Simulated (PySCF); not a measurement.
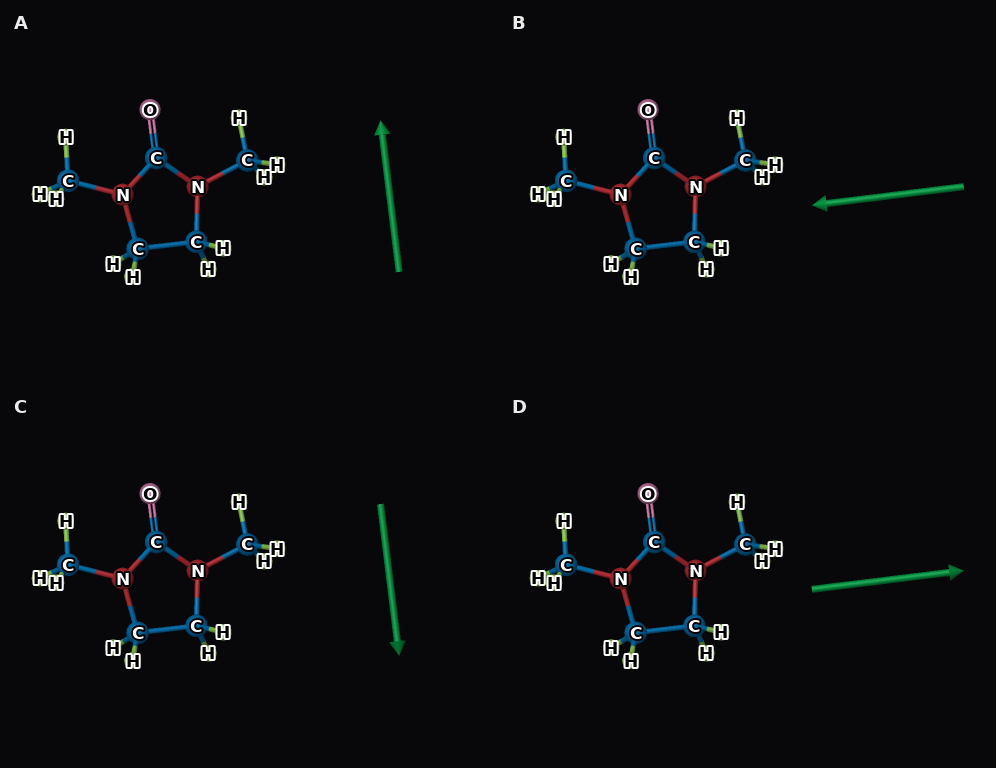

The same molecule four times, each with an arrow. Computed geometry: PBE0-D3(BJ)/def2-TZVP optimisation. No frequency run is at hand to confirm it as a minimum. Method: ωB97X-D/pcSseg-2 in chloroform (IEF-PCM) (PySCF 2.14.0).

### Which arrow points along the dipole moment, from the negative to the positive end?

C. The dipole moment is 5.17 D.

Time and hardware: the wB97X-D/pcSseg-2 NMR shielding run behind this (18 atoms in its input) took 66 s on 2 threads of AMD EPYC 7R13, with a peak memory of 2.8 GiB. The host was shared, so the time is rough.
